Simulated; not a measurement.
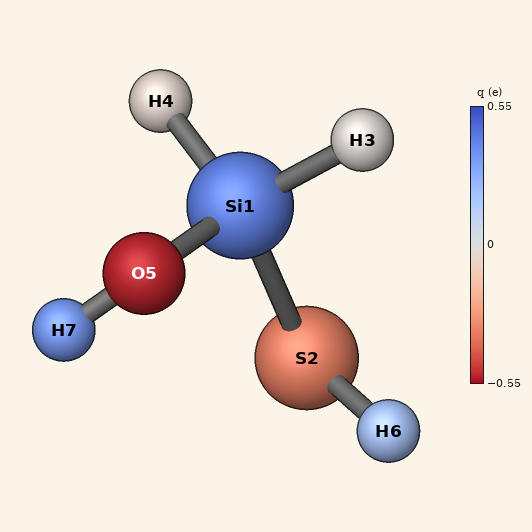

Atoms are coloured by their Mulliken charges. The geometry was computed by an optimisation with PBE0-D4/def2-TZVP. Level of theory: RKS PBE0-D4/def2-TZVP.

Question: Which atom carries the highest charge (most positive or least negative)?

Answer: Si1 (0.40 e).

Question: And the lowest?

Answer: O5 (−0.51 e).

List the Mulliken charges.

| atom | value (e) |
| --- | --- |
| Si1 | 0.40 |
| S2 | −0.33 |
| H3 | −0.02 |
| H4 | −0.04 |
| O5 | −0.51 |
| H6 | 0.17 |
| H7 | 0.33 |

Mulliken values depend strongly on the basis set and can even reverse the polarity of a bond.

Timing: the PBE0-D4/def2-TZVP vibrational analysis behind this (7 atoms in its input) took 66 s on 4 threads of Intel Xeon at 2.5 GHz. The host was shared, so the time is rough. The program was a development build.
